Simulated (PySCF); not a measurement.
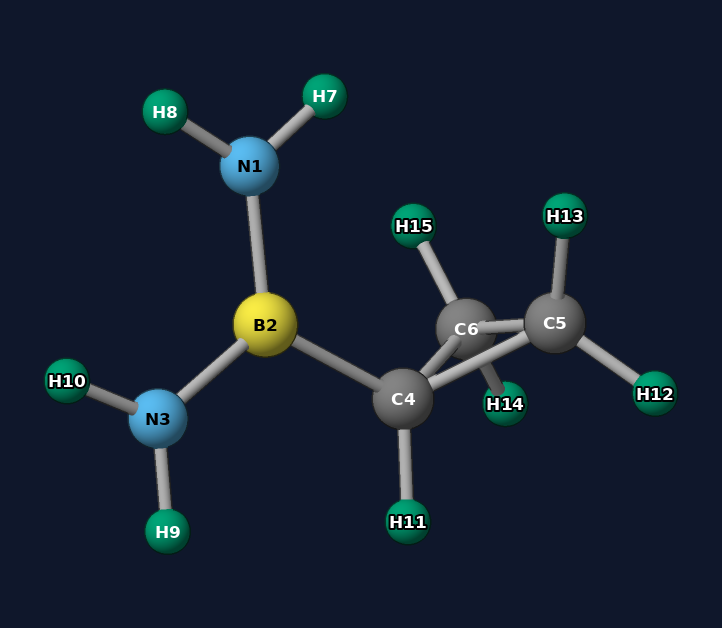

The questions are on isotropic NMR shieldings of the N atoms. The computed structure is the end point of a PBE0-D3(BJ)/def2-SVP optimisation. No frequency run is at hand to confirm it as a minimum. Method: GIAO PBE0/STO-3G NMR shielding, non-relativistic, gas phase (PySCF 2.14.0).

Give the isotropic NMR shieldings of the N atoms atom by atom.

| atom | σ (ppm) |
| --- | --- |
| N1 | 271.4 |
| N3 | 266.8 |

Time and hardware: the PBE0/STO-3G NMR shielding run behind this (15 atoms in its input) took 3.2 s of wall time on one thread (processor not recorded).
